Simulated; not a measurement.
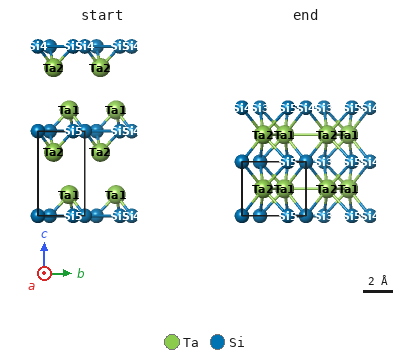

The structure of a crystal of Ta$_{2}$Si$_{3}$ (a generated structure, set up in P321) (coarse preliminary run) before (left) and after (right) a relaxation, at one scale.

Style: ball-and-stick. Shown: the cell of the calculation, repeated 1 × 2 × 2 with one cell outlined, along the a axis.

These are results of DFT PBE, scalar-relativistic, plane waves, PAW, not measurements.

Input file:
```yaml
crystal:
  lattice:
    - [3.76296986, 0.0, 0.0]
    - [-1.88148493, 3.2588275, 0.0]
    - [0.0, 0.0, 5.88943842]
  atoms:
    - { symbol: Ta, position: [0.33333333, 0.66666667, 0.25] }
    - { symbol: Ta, position: [0.66666667, 0.33333333, 0.75] }
    - { symbol: Si, position: [0.24999999, 0.24999999, 0.0] }
    - { symbol: Si, position: [0.75000001, 0.0, 0.0] }
    - { symbol: Si, position: [0.0, 0.75000001, 0.0] }
basis:
  ecutwfc: 420
kpoints:
  mp_grid: { grid: [6, 6, 4] }
hamiltonian:
  xc: pbe
scf:
  occupations: { method: gaussian, width: 0.1 }
  lower_state_search: "off"
output:
  forces: true
  stress: true
  eigenvalues: true
relax:
  adjacent_minimum: "off"
  f_tol: 0.04
  max_steps: 70
  cell: { stress_tol: 0.4 }
```

Command:
```bash
dft run input.yaml --threads 1 --pin off --max-ram 2560MiB --backend cpu --events-out ev --progress --plain --runs-dir out
```

**What changed between the two?**

After 17 accepted moves (21 points after the start) the energy has fallen by 6866 meV per atom. Largest force component: 34 eV/Å at the start, 0.004 eV/Å at the end. The pressure goes from 182.11 to 0.02 GPa. The line search rejected the trial steps at points 11, 19 of the run. At 2 points the geometry stayed and the basis and grid were re-selected for the new cell (energy shift of 46.4 meV per atom at most each time). The largest moves relative to the cell, 0.94 Å, are those of Ta1 and Ta2. Ta2 goes along −c. Largest moves by element: Ta 0.94 Å, Si 0.16 Å. Cell: a = b 3.763 → 5.142 Å (+36.6 %), c 5.889 → 3.761 Å (−36.1 %). Volume +19.2 %. Among the contacts that change: Ta1–Si3 4.645 → 2.646 Å, Ta1–Si3 (another image) 2.788 → 3.800 Å, Si3–Si4 1.629 → 2.508 Å, Si3–Si4 (another image) 2.489 → 3.224 Å. New bonds form: Ta1–Si3 (4.64 → 2.65 Å), Ta1–Si4 (4.64 → 2.65 Å), Ta1–Si5 (4.64 → 2.65 Å), Ta1–Ta2 (3.66 → 2.97 Å). Bond angles that change, for instance: Ta1–Si3–Ta2 125.6° → 129.8°, Ta1–Si3–Si4 97.6° → 95.0°. The space group (tolerance 0.01 Å) goes from P321 (No. 150) to P-62m (No. 189). The run took 80 s on 1 thread of Arm Neoverse V2 (shared host), peak memory 0.34 GiB.
